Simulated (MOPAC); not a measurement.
**Geometry relaxation of CF₂O (charge +1)**

- system: CF₂O, charge +1, multiplicity 2
- method: MNDOD, unrestricted (MOPAC 23.2.5)

The geometry was optimised with MNDOD.

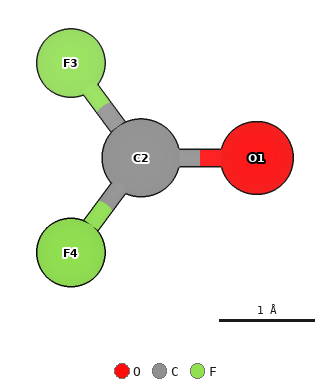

The structure as given in the input (ball-and-stick view, seen at a tilt; atoms are numbered from 1 in the order of the input).

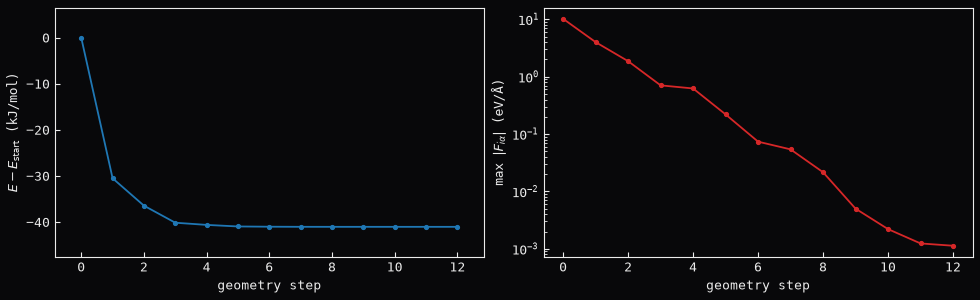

Progress of the relaxation, step by step (steps are counted from 0).

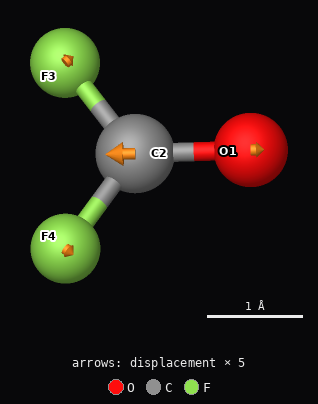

The starting structure with the displacements as orange arrows, magnified 5 times (ball-and-stick view, seen at a tilt). The two geometries are laid on each other by the best rigid fit. After 12 geometry steps the energy has fallen by 41.0 kJ/mol. Largest force component: 10 eV/Å at the start, 0.0011 eV/Å at the end. The largest move after the best rigid fit is that of C2, 0.064 Å. By element the largest moves are C 0.064 Å, O 0.029 Å, F 0.023 Å. Among the contacts that change: O1–C2 1.219 → 1.312 Å, C2–F3 1.316 → 1.286 Å. Among the angles that change: F3–C2–F4 111.8° → 118.6°, O1–C2–F3 124.1° → 120.7°. (Atoms are counted from 1 in the order of the input.)

These pictures come from the run below.

## Input (mol.mop)
```
MNDOD CYCLES=300 GNORM=0.05 DOUBLET DISP CHARGE=1 AUX(PRECISION=6) T=10M THREADS=1
CF2O optimise

O     -1.267032 1    -0.153742 1     0.142132 1
C     -0.065279 1    -0.005027 1    -0.001178 1
F      0.839953 1    -0.859773 1     0.426056 1
F      0.483588 1     1.029652 1    -0.601803 1
```

Launch command:
```bash
mopac mol.mop
```

## Log
```
MOPAC v23.2.5
MNDOD CALCULATION RESULTS

 *  MNDOD      - The MNDOD Hamiltonian to be used
 *  DOUBLET    - SPIN STATE DEFINED AS A DOUBLET
 *
 *
 *
 *                 CHARGE ON SYSTEM = +1
 *
 *
 *
 *  THREADS=1  - MULTI-THREADING NOT USED
 *  CYCLES=    - DO A MAXIMUM OF 300 STEPS
 *  GNORM      - EXIT WHEN GRADIENT NORM DROPS BELOW 0.050
 *  AUX        - OUTPUT AUXILIARY INFORMATION
 *  DISP       - PRINT DISPERSION AND HYDROGEN BOND ENERGIES
MNDOD CYCLES=300 GNORM=0.05 DOUBLET DISP CHARGE=1 AUX(PRECISION=6) T=10M THREADS=1
 CF2O optimise

   ATOM   CHEMICAL          X               Y               Z
  NUMBER   SYMBOL      (ANGSTROMS)     (ANGSTROMS)     (ANGSTROMS)

     1       O         -1.26703200  *  -0.15374200  *   0.14213200  *
     2       C         -0.06527900  *  -0.00502700  *  -0.00117800  *
     3       F          0.83995300  *  -0.85977300  *   0.42605600  *
     4       F          0.48358800  *   1.02965200  *  -0.60180300  *

          CARTESIAN COORDINATES

    NO.       ATOM           X           Y           Z

     1         O         -1.2670     -0.1537      0.1421
     2         C         -0.0653     -0.0050     -0.0012
     3         F          0.8400     -0.8598      0.4261
     4         F          0.4836      1.0297     -0.6018

           Empirical Formula: C O F2  =     4 atoms

      MOLECULAR POINT GROUP   :   C2v

 DOUBLET STATE CALCULATION

          UHF CALCULATION, NO. OF ALPHA ELECTRONS =   12
                           NO. OF BETA  ELECTRONS =   11

          Geometry optimization using EF

          DIAGONAL MATRIX USED AS START HESSIAN

 CYCLE:     1 TIME:   0.000 TIME LEFT: 10.00M  GRAD.:   303.760 HEAT:  155.4170
 CYCLE:     2 TIME:   0.008 TIME LEFT: 10.00M  GRAD.:   132.214 HEAT:  148.1306
 CYCLE:     3 TIME:   0.000 TIME LEFT: 10.00M  GRAD.:    70.643 HEAT:  146.7106
 CYCLE:     4 TIME:   0.000 TIME LEFT: 10.00M  GRAD.:    30.891 HEAT:  145.8263
 CYCLE:     5 TIME:   0.008 TIME LEFT: 10.00M  GRAD.:    23.496 HEAT:  145.7136
 CYCLE:     6 TIME:   0.000 TIME LEFT: 10.00M  GRAD.:    11.038 HEAT:  145.6322
 CYCLE:     7 TIME:   0.000 TIME LEFT: 10.00M  GRAD.:     3.512 HEAT:  145.6194
 CYCLE:     8 TIME:   0.000 TIME LEFT: 10.00M  GRAD.:     2.056 HEAT:  145.6141
 CYCLE:     9 TIME:   0.000 TIME LEFT: 10.00M  GRAD.:     0.751 HEAT:  145.6133
 CYCLE:    10 TIME:   0.000 TIME LEFT: 10.00M  GRAD.:     0.163 HEAT:  145.6133
 CYCLE:    11 TIME:   0.008 TIME LEFT: 10.00M  GRAD.:     0.094 HEAT:  145.6132
 CYCLE:    12 TIME:   0.000 TIME LEFT: 10.00M  GRAD.:     0.054 HEAT:  145.6132
 CYCLE:    13 TIME:   0.000 TIME LEFT: 10.00M  GRAD.:     0.048 HEAT:  145.6132

     GRADIENT =  0.04780 IS LESS THAN CUTOFF =  0.05000

 -------------------------------------------------------------------------------
 MNDOD CYCLES=300 GNORM=0.05 DOUBLET DISP CHARGE=1 AUX(PRECISION=6) T=10M THREADS=1
 CF2O optimise

     GEOMETRY OPTIMISED USING EIGENVECTOR FOLLOWING (EF).
     SCF FIELD WAS ACHIEVED

                              MNDOD CALCULATION

          FINAL HEAT OF FORMATION =        145.61325 KCAL/MOL =     609.24583 KJ/MOL

          TOTAL ENERGY            =     -32217.45519 KCAL/MOL = ELECTRONIC ENERGY + CORE-CORE REPULSION
          ENERGY OF ATOMS         =      32363.06844 KCAL/MOL
                              SUM =        145.61325 KCAL/MOL
          DISPERSION ENERGY       =          0.00000 KCAL/MOL
                              SUM =        145.61325 KCAL/MOL = FINAL HEAT OF FORMATION

          TOTAL ENERGY            =      -1397.05369 EV
          ELECTRONIC ENERGY       =      -2926.84414 EV
          CORE-CORE REPULSION     =       1529.79045 EV
          COSMO AREA              =         77.97 SQUARE ANGSTROMS
          COSMO VOLUME            =         58.88 CUBIC ANGSTROMS

          GRADIENT NORM           =          0.04780          =       0.02390 PER ATOM
          IONIZATION POTENTIAL    =         22.541874 EV
          ALPHA SOMO LUMO (EV)    =        -23.393 -9.337
          BETA  SOMO LUMO (EV)    =        -22.542-10.922
          NO. OF ALPHA ELECTRONS  =         12
          NO. OF BETA  ELECTRONS  =         11
          MOLECULAR WEIGHT        =         66.0072         POINT GROUP:  C2v

          MOLECULAR DIMENSIONS (Angstroms)

            Atom       Atom       Distance
            F     4    O     1     2.25785
            F     3    O     1     1.92763
            C     2    O     1     0.00019

          SCF CALCULATIONS        =         18

          WALL-CLOCK TIME         =      0.039 SECONDS
          COMPUTATION TIME        =      0.032 SECONDS

   ATOM   CHEMICAL          X               Y               Z
  NUMBER   SYMBOL      (ANGSTROMS)     (ANGSTROMS)     (ANGSTROMS)

     1       O         -1.29276502  *  -0.15698820  *   0.14528150  *
     2       C          0.00051456  *   0.00323405  *  -0.00891093  *
     3       F          0.82807664  *  -0.87481480  *   0.43489672  *
     4       F          0.46676558  *   1.04110428  *  -0.60738539  *

                             CARTESIAN COORDINATES

   1    O       -1.292765025    -0.156988203     0.145281504
   2    C        0.000514559     0.003234055    -0.008910925
   3    F        0.828076637    -0.874814800     0.434896724
   4    F        0.466765576     1.041104284    -0.607385394

           Empirical Formula: C O F2  =     4 atoms

      MOLECULAR POINT GROUP   :   C2v

          ALPHA EIGENVALUES
 -60.05589 -54.92077 -51.28405 -31.67830 -28.54183 -28.52055 -27.75947 -24.80520
 -24.59635 -24.58211 -24.40686 -23.39308  -9.33654  -6.75881  -4.09661  -3.79941

           BETA EIGENVALUES
 -59.85581 -54.84658 -48.39930 -31.12977 -28.07109 -27.97303 -27.72147 -24.76391
 -24.65870 -24.15660 -22.54187 -10.92173  -9.30670  -6.42906  -3.82044  -3.48080

              NET ATOMIC CHARGES AND DIPOLE CONTRIBUTIONS

  ATOM NO.   TYPE          CHARGE      No. of ELECS.   s-Pop       p-Pop
    1          O           0.239116        5.7609     1.92268     3.83820
    2          C           0.750889        3.2491     1.14390     2.10521
    3          F           0.004978        6.9950     1.87670     5.11832
    4          F           0.005017        6.9950     1.87669     5.11829
 DIPOLE           X         Y         Z       TOTAL
 POINT-CHG.    -1.737    -0.214     0.208     1.763
 HYBRID         0.256     0.032    -0.030     0.260
 SUM           -1.481    -0.182     0.177     1.503

          ATOMIC ORBITAL ELECTRON POPULATIONS

     Atom    s        px        py        pz
    1  O   1.92268   1.11630   1.16741   1.55449
    2  C   1.14390   0.79144   0.68841   0.62536
    3  F   1.87670   1.69380   1.63308   1.79144
    4  F   1.87669   1.87405   1.51502   1.72921

                    (SZ)    =    0.500000
                    (S**2)  =    0.755945

          ATOMIC ORBITAL SPIN POPULATIONS

    Atom   Total    s     px     py     pz
         Atomic
    1  O  1.0394  0.008  0.043  0.738  0.251
    2  C -0.0699 -0.011 -0.016 -0.016 -0.027
    3  F  0.0152 -0.001  0.014  0.006 -0.004
    4  F  0.0152 -0.001  0.006  0.011 -0.001

 *                    *
 * JOB ENDED NORMALLY *
 *                    *

 TOTAL JOB TIME:             0.04 SECONDS

 == MOPAC DONE ==
```

## Trajectory as extended XYZ (Å, eV, eV/Å), 13 frames, from step=0 to step=12
```
4
Properties=species:S:1:pos:R:3:forces:R:3 step=0 energy=6.73952
O    -1.2670   -0.1537    0.1421   -7.7108  -0.9549   0.9201
C    -0.0653   -0.0050   -0.0012   10.2202   1.2678  -1.2175
F     0.8400   -0.8598    0.4261   -1.3976   0.5971  -0.2605
F     0.4836    1.0297   -0.6018   -1.1118  -0.9099   0.5579
4
Properties=species:S:1:pos:R:3:forces:R:3 step=1 energy=6.42355
O    -1.3223   -0.1616    0.1500    2.5430   0.3334  -0.3360
C     0.0141    0.0068   -0.0141   -4.0121  -0.9187   0.7662
F     0.8321   -0.8540    0.4238    0.9164  -1.3761   0.6997
F     0.4790    1.0217   -0.5966    0.5528   1.9614  -1.1299
4
Properties=species:S:1:pos:R:3:forces:R:3 step=2 energy=6.36197
O    -1.3176   -0.1619    0.1491    1.8677   0.2558  -0.2441
C    -0.0005   -0.0025   -0.0052   -0.5492   0.9798  -0.4996
F     0.8376   -0.8754    0.4346   -0.4544   0.3094  -0.1514
F     0.4808    1.0508   -0.6136   -0.8641  -1.5450   0.8951
4
Properties=species:S:1:pos:R:3:forces:R:3 step=3 energy=6.32363
O    -1.3026   -0.1593    0.1471    0.3806   0.0554  -0.0438
C    -0.0081    0.0051   -0.0096    0.6443  -0.2779   0.1115
F     0.8358   -0.8743    0.4342   -0.7078   0.5580  -0.2706
F     0.4750    1.0412   -0.6078   -0.3171  -0.3355   0.2028
4
Properties=species:S:1:pos:R:3:forces:R:3 step=4 energy=6.31874
O    -1.2949   -0.1580    0.1457   -0.1871  -0.0027   0.0115
C    -0.0039   -0.0004   -0.0058    0.0687   0.6247  -0.3525
F     0.8283   -0.8674    0.4305    0.3222  -0.4987   0.2613
F     0.4721    1.0374   -0.6059   -0.2037  -0.1233   0.0797
4
Properties=species:S:1:pos:R:3:forces:R:3 step=5 energy=6.31521
O    -1.2940   -0.1580    0.1469    0.1424   0.0390  -0.0578
C     0.0008    0.0037   -0.0126   -0.2206  -0.2096   0.2114
F     0.8276   -0.8732    0.4349    0.0144  -0.0315  -0.0106
F     0.4681    1.0400   -0.6059    0.0637   0.2022  -0.1431
4
Properties=species:S:1:pos:R:3:forces:R:3 step=6 energy=6.31465
O    -1.2937   -0.1572    0.1443    0.0096   0.0098   0.0289
C    -0.0003    0.0048   -0.0057    0.0738  -0.0656  -0.0614
F     0.8291   -0.8750    0.4339   -0.0657   0.0560   0.0027
F     0.4672    1.0403   -0.6080   -0.0177  -0.0002   0.0298
4
Properties=species:S:1:pos:R:3:forces:R:3 step=7 energy=6.31443
O    -1.2929   -0.1568    0.1456   -0.0220  -0.0065  -0.0031
C    -0.0001    0.0024   -0.0097    0.0542   0.0486  -0.0062
F     0.8283   -0.8744    0.4350   -0.0095  -0.0065  -0.0031
F     0.4671    1.0412   -0.6071   -0.0226  -0.0356   0.0124
4
Properties=species:S:1:pos:R:3:forces:R:3 step=8 energy=6.31439
O    -1.2929   -0.1570    0.1453    0.0102   0.0021  -0.0020
C     0.0006    0.0032   -0.0091   -0.0216  -0.0009   0.0079
F     0.8281   -0.8747    0.4349    0.0072  -0.0116   0.0037
F     0.4668    1.0410   -0.6073    0.0042   0.0104  -0.0096
4
Properties=species:S:1:pos:R:3:forces:R:3 step=9 energy=6.31439
O    -1.2928   -0.1570    0.1453    0.0014   0.0017   0.0017
C     0.0005    0.0033   -0.0088   -0.0013  -0.0050  -0.0004
F     0.8281   -0.8748    0.4349   -0.0019   0.0011   0.0004
F     0.4668    1.0411   -0.6074    0.0017   0.0022  -0.0017
4
Properties=species:S:1:pos:R:3:forces:R:3 step=10 energy=6.31439
O    -1.2928   -0.1570    0.1453   -0.0008   0.0006   0.0004
C     0.0005    0.0032   -0.0089    0.0022   0.0015   0.0010
F     0.8281   -0.8748    0.4349   -0.0014   0.0000  -0.0006
F     0.4668    1.0411   -0.6074    0.0000  -0.0021  -0.0008
4
Properties=species:S:1:pos:R:3:forces:R:3 step=11 energy=6.31439
O    -1.2928   -0.1570    0.1453    0.0001   0.0012   0.0011
C     0.0005    0.0032   -0.0089   -0.0003  -0.0002  -0.0008
F     0.8281   -0.8748    0.4349   -0.0005  -0.0004   0.0005
F     0.4668    1.0411   -0.6074    0.0006  -0.0006  -0.0008
4
Properties=species:S:1:pos:R:3:forces:R:3 step=12 energy=6.31439
O    -1.2928   -0.1570    0.1453    0.0000   0.0011   0.0008
C     0.0005    0.0032   -0.0089   -0.0001  -0.0001   0.0001
F     0.8281   -0.8748    0.4349   -0.0006  -0.0004   0.0002
F     0.4668    1.0411   -0.6074    0.0006  -0.0007  -0.0011
```

## Results in brief

| quantity | value |
| --- | --- |
| outcome | converged |
| total energy | −51.340776 hartree |
| dispersion energy | 0.000000 hartree |
| heat of formation | 145.61 kcal/mol |
| basis functions | 16 |
| largest force | 0.001 eV/Å |
| ⟨S²⟩ | 0.756 |
| hardware | 1 thread of Arm Neoverse N1, 98 GiB of memory available, shared host |
| peak memory | 0.071 GiB |

## Notes

MOPAC's energies along a path are heats of formation.
